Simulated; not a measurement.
# Lattice dynamics of BaCeSe3 (model cell, started as cubic perovskite with Ce in the octahedra), part 2 of 3

Aim: the vibrations of BaCeSe3 (model cell, started as cubic perovskite with Ce in the octahedra), their spectra, and whether the structure is stable.

DFT PBEsol, scalar-relativistic, plane waves, PAW; PAW set soft_1.

So far: The structure; Relaxation. The relaxed cell has a = 5.463 Å (conventional setting).

The structure was built from a prototype and need not be the compound's stable phase.

## (3) Relaxing to small forces for the phonons, k-mesh 6×6×6

Phonons need a cell at rest on their own settings, so the relaxation is repeated with tight tolerances on forces and stress on the k mesh and occupations of the first response run.

The input, input.yaml:

```yaml
crystal:
  lattice:
    - [5.4631095288, 0.0, 0.0]
    - [0.0, 5.4631095288, 0.0]
    - [0.0, 0.0, 5.4631095288]
  atoms:
    - { symbol: Ba, position: [0.0, 0.0, 0.0] }
    - { symbol: Ce, position: [0.5, 0.5, 0.5] }
    - { symbol: Se, position: [0.5, 0.5, 0.0] }
    - { symbol: Se, position: [0.5, 0.0, 0.5] }
    - { symbol: Se, position: [0.0, 0.5, 0.5] }
kpoints:
  mp_grid: { grid: [6, 6, 6] }
hamiltonian:
  xc: pbesol
  pseudopotentials: { kind: paw, paw: { folder: soft_1 }, xc_functional: pbe }
scf:
  occupations: { method: fixed }
output:
  forces: true
  stress: true
  eigenvalues: true
relax:
  adjacent_minimum: "off"
  f_tol: 0.001
  max_steps: 60
  cell: { stress_tol: 0.01 }
```

On the command line:

```console
dft run input.yaml --threads 4 --pin off --max-ram 16384MiB --backend cpu --events-out ev --progress --plain --runs-dir out
```

Numbers of over 12 decimals in the logs are rounded to 6 here.

The log of the run:

```text
[...]
Crystal: 5 atoms, lattice volume = 163.050 Å³
Basis set: ecut = 420 eV, 3191 PW (Γ), exchange–correlation on 80×80×80 points (8 copies of the dense FFT grid, shifted against one another)
Bands: 42, of which v1, the nominal top of the filled ones, is band 35 counted from 1 (34 counted from 0)
Symmetry: 48 space group operations
[...]
k-points: 20 of 216
[...]
cell:  # Å, volume = 163.0496 Å³
    - [5.4631095288, 0.0, 0.0]
    - [0.0, 5.4631095288, 0.0]
    - [0.0, 0.0, 5.4631095288]
  atoms:
    - { symbol: Ba, position: [0.0, 0.0, 0.0] }
    - { symbol: Ce, position: [0.500000, 0.500000, 0.500000] }
    - { symbol: Se, position: [0.500000, 0.500000, 0.0] }
    - { symbol: Se, position: [0.500000, 0.0, 0.500000] }
    - { symbol: Se, position: [0.0, 0.500000, 0.500000] }
[key lines of the parts left out:]
SCF converged after 7 iterations
Free energy (F): -28628.681149 eV
Fermi energy:    7.426745 eV
P = ⅓ Tr σ = 0.0017 GPa (0.017 kbar)
```

Elapsed: 7.2 s, on 4 threads of Arm Neoverse V2, shared host; peak memory 0.59 GiB; 26 s of CPU time.

Little changed from the start: no atom moved by 0.005 Å and no cell edge by 0.1 %.

This step gave:

```yaml
pressure: 0.001685 GPa
```

The forces vanish by symmetry and the pressure is 0.002 GPa, within the tolerances set. The cell now holds 32.61 Å³/atom.

## (4) A first phonon run

The phonons are first tried on the mesh that the gap suggested.

Edit input.yaml of step 3 so:

```diff
@@ -19,9 +19,6 @@
 output:
-  forces: true
-  stress: true
   eigenvalues: true
-relax:
-  adjacent_minimum: "off"
-  f_tol: 0.001
-  max_steps: 60
-  cell: { stress_tol: 0.01 }
+phonons:
+  method: dfpt
+  dielectric: true
+  rigid_motions: translations
```

The log of the run:

```text
[...]
Crystal: 5 atoms, lattice volume = 163.050 Å³
Basis set: ecut = 420 eV, 3191 PW (Γ), exchange–correlation on 80×80×80 points (8 copies of the dense FFT grid, shifted against one another)
Bands: 42, of which v1, the nominal top of the filled ones, is band 35 counted from 1 (34 counted from 0)
Symmetry: 48 space group operations
k-points: 80 of 216 (irreducible under 2 space group operations, time reversal used)
[...]
optical modes at Γ + LO–TO along q̂ = [1.0000, 0.0000, 0.0000]:
      ω (cm⁻¹)  modes    IR ((D/Å)²/amu)
[...]
optical modes at Γ + LO–TO along q̂ = [0.0000, 1.0000, 0.0000]:
      ω (cm⁻¹)  modes    IR ((D/Å)²/amu)
[...]
optical modes at Γ + LO–TO along q̂ = [0.0000, 0.0000, 1.0000]:
      ω (cm⁻¹)  modes    IR ((D/Å)²/amu)
[...]
57.45      2             2.2328
         70.75      1             1.4939
        224.29      2            34.9819
        270.65      1            20.3922
[key lines of the parts left out:]
SCF converged after 18 iterations
Free energy (F): -28628.681149 eV
Fermi energy:    7.426745 eV
```

The job ended after 2.2 min (4 threads; peak memory 2.7 GiB).

Numbers from this step:

| Item | Value |
| --- | --- |
| sum-rule residual before enforcement | 8.33e-5 eV/Å² |
| miss of the charge sum rule | 0.001004 e |
| estimated error of the dielectric tensor | 0.05380 |
| estimated error of the Born charges | 0.04039 e |
| point group | m-3m |
| highest optical mode at the zone centre (no LO-TO term) | 224.3 cm⁻¹ |
| lowest optical zone-centre mode | -51.08 cm⁻¹ |
| mean high-frequency dielectric constant | 10.93 |
| largest Born charge (third of the trace) | 6.904 e |
| top of the zone-centre spectrum with the field | 270.6 cm⁻¹ |

The highest optical mode at Γ without the field comes at 224.3 cm⁻¹, but the log warns of the mesh: “the force constants stand on the 6×6×6 k-mesh, whose period is 12.15 times the interband length at k = (-0.5000, -0.5000, -0.5000), direct gap 0.692 eV, under 14: take them and everything formed from them as unconverged”.

## (5) Tight relaxation, k-mesh 8×8×8

The k mesh is raised to 8×8×8 since a zone-centre run on the first mesh warned that it was too coarse for the force constants, and the cell is relaxed again on it.

input.yaml, the sections that differ from step 4:

```yaml
kpoints:
  mp_grid: { grid: [8, 8, 8] }
output:
  forces: true
  stress: true
  eigenvalues: true
relax:
  adjacent_minimum: "off"
  f_tol: 0.001
  max_steps: 60
  cell: { stress_tol: 0.01 }
# crystal, hamiltonian, scf: as in step 4
# phonons: removed
```

The log of the run:

```text
[...]
Crystal: 5 atoms, lattice volume = 163.050 Å³
Basis set: ecut = 420 eV, 3191 PW (Γ), exchange–correlation on 80×80×80 points (8 copies of the dense FFT grid, shifted against one another)
Bands: 42, of which v1, the nominal top of the filled ones, is band 35 counted from 1 (34 counted from 0)
Symmetry: 48 space group operations
[...]
k-points: 35 of 512
[...]
cell:  # Å, volume = 163.0496 Å³
    - [5.4631095288, 0.0, 0.0]
    - [0.0, 5.4631095288, 0.0]
    - [0.0, 0.0, 5.4631095288]
  atoms:
    - { symbol: Ba, position: [0.0, 0.0, 0.0] }
    - { symbol: Ce, position: [0.500000, 0.500000, 0.500000] }
    - { symbol: Se, position: [0.500000, 0.500000, 0.0] }
    - { symbol: Se, position: [0.500000, 0.0, 0.500000] }
    - { symbol: Se, position: [0.0, 0.500000, 0.500000] }
[key lines of the parts left out:]
SCF converged after 7 iterations
Free energy (F): -28628.680991 eV
Fermi energy:    7.426615 eV
P = ⅓ Tr σ = 0.0034 GPa (0.034 kbar)
```

Run time: 11 s. Hardware: 4 threads; peak memory 0.64 GiB.

Little changed from the start: no atom moved by 0.005 Å and no cell edge by 0.1 %.

This step gave:

```
pressure           : 0.003363 GPa
gap on the k-mesh  : 0.6935 eV
direct gap on mesh : 0.6935 eV
```

The forces vanish by symmetry and the pressure is 0.003 GPa, within the tolerances set. The cell now holds 32.61 Å³/atom.

## (6) Linear response at the zone centre

The zone centre comes first: it holds the modes that light can see, as far as symmetry allows. The response to a homogeneous field gives the Born charges and the dielectric tensor.

Edit input.yaml of step 5 so:

```diff
@@ -19,9 +19,6 @@
 output:
-  forces: true
-  stress: true
   eigenvalues: true
-relax:
-  adjacent_minimum: "off"
-  f_tol: 0.001
-  max_steps: 60
-  cell: { stress_tol: 0.01 }
+phonons:
+  method: dfpt
+  dielectric: true
+  rigid_motions: translations
```

The log of the run:

```text
[...]
Crystal: 5 atoms, lattice volume = 163.050 Å³
Basis set: ecut = 420 eV, 3191 PW (Γ), exchange–correlation on 80×80×80 points (8 copies of the dense FFT grid, shifted against one another)
Bands: 42, of which v1, the nominal top of the filled ones, is band 35 counted from 1 (34 counted from 0)
Symmetry: 48 space group operations
k-points: 170 of 512 (irreducible under 2 space group operations, time reversal used)
[...]
SCF iter   1: F=—  HF=-28637.877105 eV  |F-HF|=—  |Δ(HF+E_count)|=         —  Δρ=3.39e-1  dr2=3.11e2  ethr=3.10e-3  ⟨swp⟩=4.0  Hψ=23211  notcnv=0  defer=527
[...]
SCF iter  17: F=-28628.680991 eV  HF=-28628.680991 eV  |F-HF|=7.28e-12  |Δ(HF+E_count)|=  1.02e-10  Δρ=1.98e-7  dr2=4.59e-11  ethr=1.00e-12  ⟨swp⟩=12.3  Hψ=52033  notcnv=0
SCF 1 converged in 17 iterations: F = -28628.680991 eV  dr2 = 4.59e-11
[...]
Bands: 36, of which v1, the nominal top of the filled ones, is band 35 counted from 1 (34 counted from 0)
k-points: 35 of 1000
[...]
Eigensolver: Dense (35 Hₖ)
SCF iter   1: F=—  HF=-28628.611003 eV  |F-HF|=—  |Δ(HF+E_count)|=         —  Δρ=1.62e-4  dr2=2.28e-5  ethr=1.00e-1
[...]
SCF iter   6: F=-28628.611010 eV  HF=-28628.611010 eV  |F-HF|=1.71e-10  |Δ(HF+E_count)|=   3.24e-8  Δρ=1.17e-6  dr2=3.02e-9  ethr=5.84e-10
SCF 1 converged in 6 iterations: F = -28628.611010 eV  dr2 = 3.02e-9
[...]
SCF converged after 17 iterations
Free energy (F): -28628.680991 eV
[...]
Internal energy: -28628.680991 eV  (E = F + TS)
E sigma→0 (E₀):  -28628.680991 eV
Fermi energy:    7.426614 eV
[...]
--- Band table (eV; the first three rows and the last of 170) ---
  k-point 0: bands = [... 31 lower, 6.1428, 6.7215, 6.7215, 6.7215, 8.1871, 8.5379, 8.5379, 8.5379, ... 3 higher]
  k-point 1: bands = [... 31 lower, 6.0513, 6.4116, 6.7070, 6.7070, 8.1825, 8.3992, 8.3992, 8.5102, ... 3 higher]
  k-point 2: bands = [... 31 lower, 5.8092, 5.8552, 6.6854, 6.6854, 8.1727, 8.2968, 8.2968, 8.4719, ... 3 higher]
  k-point 169: bands = [... 31 lower, 4.4298, 7.4266, 7.4266, 7.4266, 8.1201, 8.1653, 8.1653, 8.1653, ... 3 higher]
[...]
ASR residual: 3.392e-4 → 0.000e0 eV/Å²; symmetrization residual: 2.470e-5 eV/Å²
  ASR residual per site (eV/Å²): 3.70e-5 3.39e-4 5.67e-5 5.67e-5 5.67e-5
[...]
ε∞ (high-frequency dielectric tensor):
       10.930706    -0.000000     0.000000
       -0.000000    10.930706     0.000000
        0.000000     0.000000    10.930706
[...]
Born effective charges Z* (e; rows j = field, columns β = displacement):
    site 0:
         3.05443   -0.00000    0.00000
        -0.00000    3.05443    0.00000
         0.00000    0.00000    3.05443
    site 1:
         6.90979   -0.00000   -0.00000
         0.00000    6.90979    0.00000
         0.00000    0.00000    6.90979
    site 2:
        -1.84066    0.00000    0.00000
        -0.00000   -1.84066    0.00000
        -0.00000    0.00000   -6.28290
    site 3:
        -1.84066   -0.00000   -0.00000
         0.00000   -6.28290    0.00000
         0.00000    0.00000   -1.84066
    site 4:
        -6.28290   -0.00000   -0.00000
         0.00000   -1.84066    0.00000
         0.00000    0.00000   -1.84066
  Z* charge neutrality: 3.997e-3 e pre-enforcement
[...]
optical modes at Γ without the LO–TO term, one row a degenerate level:
      ω (cm⁻¹)  modes    IR ((D/Å)²/amu)
        -51.05      3            12.9380
        -40.23      3             0.0000
         57.44      3             3.3555
        224.38      3            52.5284
  optical modes at Γ + LO–TO along q̂ = [1.0000, 0.0000, 0.0000]:
      ω (cm⁻¹)  modes    IR ((D/Å)²/amu)
        -51.05      2             8.6254
        -40.23      3             0.0000
         13.67      1             1.0342
         57.44      2             2.2370
         70.76      1             1.4957
        224.38      2            35.0189
        270.74      1            20.4107
  optical modes at Γ + LO–TO along q̂ = [0.0000, 1.0000, 0.0000]:
      ω (cm⁻¹)  modes    IR ((D/Å)²/amu)
        -51.05      2             8.6254
        -40.23      3             0.0000
         13.67      1             1.0342
         57.44      2             2.2370
         70.76      1             1.4957
        224.38      2            35.0189
        270.74      1            20.4107
  optical modes at Γ + LO–TO along q̂ = [0.0000, 0.0000, 1.0000]:
      ω (cm⁻¹)  modes    IR ((D/Å)²/amu)
        -51.05      2             8.6254
        -40.23      3             0.0000
         13.67      1             1.0342
         57.44      2             2.2370
         70.76      1             1.4957
        224.38      2            35.0189
        270.74      1            20.4107
```

Wall time 4.1 min (4 threads); peak memory 4.9 GiB; 16 min of CPU time.

This step gave:

```
sum-rule residual before enforcement                    : 3.39e-4 eV/Å²
miss of the charge sum rule                             : 0.003997 e
estimated error of the dielectric tensor                : 0.05621
estimated error of the Born charges                     : 0.04080 e
highest optical mode at the zone centre (no LO-TO term) : 224.4 cm⁻¹
lowest optical zone-centre mode                         : -51.05 cm⁻¹
largest Born charge (third of the trace)                : 6.910 e
top of the zone-centre spectrum with the field          : 270.7 cm⁻¹
```

Without the LO-TO term. Patterns of degenerate modes are one choice out of their space. The modes at Γ (shares of kinetic energy by element, %) (negative means imaginary):

| mode | frequency (cm⁻¹) | symmetry | Ba % | Ce % | Se % |
| --- | --- | --- | --- | --- | --- |
| 1 | -51.0 | T1u | 59 | 0 | 41 |
| 2 | -51.0 | T1u | 59 | 0 | 41 |
| 3 | -51.0 | T1u | 59 | 0 | 41 |
| 4 | -40.2 | T2u | 0 | 0 | 100 |
| 5 | -40.2 | T2u | 0 | 0 | 100 |
| 6 | -40.2 | T2u | 0 | 0 | 100 |
| 7 | 0.0 | acoustic | 27 | 27 | 46 |
| 8 | 0.0 | acoustic | 27 | 27 | 46 |
| 9 | 0.0 | acoustic | 27 | 27 | 46 |
| 10 | 57.4 | T1u | 14 | 47 | 39 |
| 11 | 57.4 | T1u | 14 | 47 | 39 |
| 12 | 57.4 | T1u | 14 | 47 | 39 |
| 13 | 224.4 | T1u | 0 | 26 | 74 |
| 14 | 224.4 | T1u | 0 | 26 | 74 |
| 15 | 224.4 | T1u | 0 | 26 | 74 |

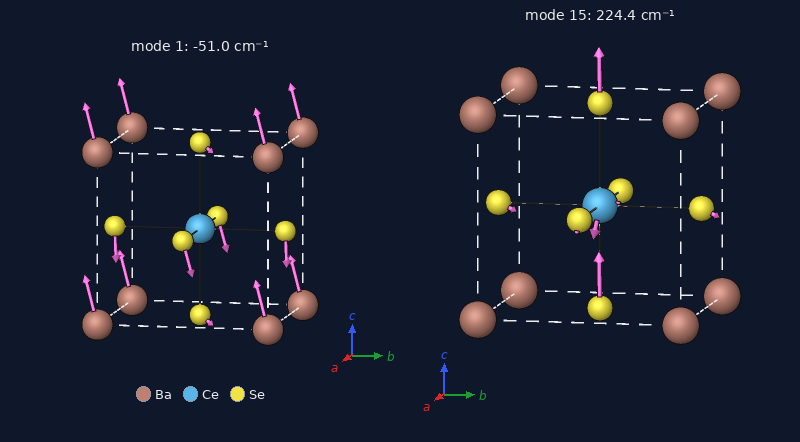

Displacement patterns of modes 1 and 15 at Γ; arrows are exaggerated. Some periodic images of atoms are drawn too.

Optical modes at the zone centre, without and with the macroscopic field of the longitudinal modes; each column is sorted by frequency, so a row need not hold one and the same mode. Modes with and without the field, by row:

| rank among optical modes | no field (cm⁻¹) | q along (1, 0, 0) (cm⁻¹) |
| --- | --- | --- |
| 1 | -51 | -51 |
| 2 | -51 | -51 |
| 3 | -51 | -40.2 |
| 4 | -40.2 | -40.2 |
| 5 | -40.2 | -40.2 |
| 6 | -40.2 | 13.7 |
| 7 | 57.4 | 57.4 |
| 8 | 57.4 | 57.4 |
| 9 | 57.4 | 70.8 |
| 10 | 224.4 | 224.4 |
| 11 | 224.4 | 224.4 |
| 12 | 224.4 | 270.7 |

Born charge (rows field, columns displacement) (e), principal values of the symmetric part by kind of site:

| atom | atoms with these values | low | middle | high | mean |
| --- | --- | --- | --- | --- | --- |
| Ba1 | 1 | 3.05 | 3.05 | 3.05 | 3.05 |
| Ce2 | 1 | 6.91 | 6.91 | 6.91 | 6.91 |
| Se3 | 3 | -6.28 | -1.84 | -1.84 | -3.32 |

In full for Ce2:

```
6.91 0.00 0.00
0.00 6.91 0.00
0.00 0.00 6.91
```

High-frequency dielectric tensor:

```
10.93  0.00  0.00
 0.00 10.93  0.00
 0.00  0.00 10.93
```

Transverse modes; imaginary modes are left out. Lines of the infrared spectrum (strongest = 100):

| position (cm⁻¹) | label | relative intensity |
| --- | --- | --- |
| 57 | T1u | 6.4 |
| 224 | T1u | 100 |

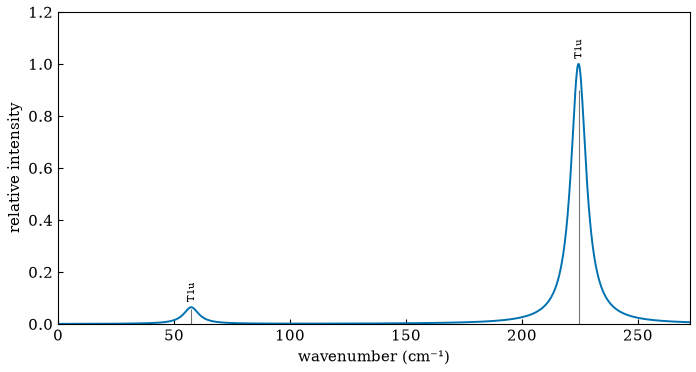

The infrared spectrum, broadened with Lorentzians of width 8 cm⁻¹; bars mark the lines.

Before it was imposed, the acoustic sum rule was missed by 3.4e-4 eV/Å² and the charge sum rule by 0.0040 e. Small misses are needed for a sound result but don't prove that mesh and cutoff are converged. Against the first mesh the highest mode moved by +0.1 cm⁻¹. The lowest optical mode is imaginary, 51.0i cm⁻¹, so the energy falls along it.

[end of part 2 of 3]

[Logs are printed without paths, hosts, clocks, repeated set-up lines and the standing remarks that a program may print on its own settings, such as how far it seeks lower states.]

[Hosts, paths, dates, database ids (printed as entryN), source tags and the programs' standing remarks are cut or masked in the printed files.]
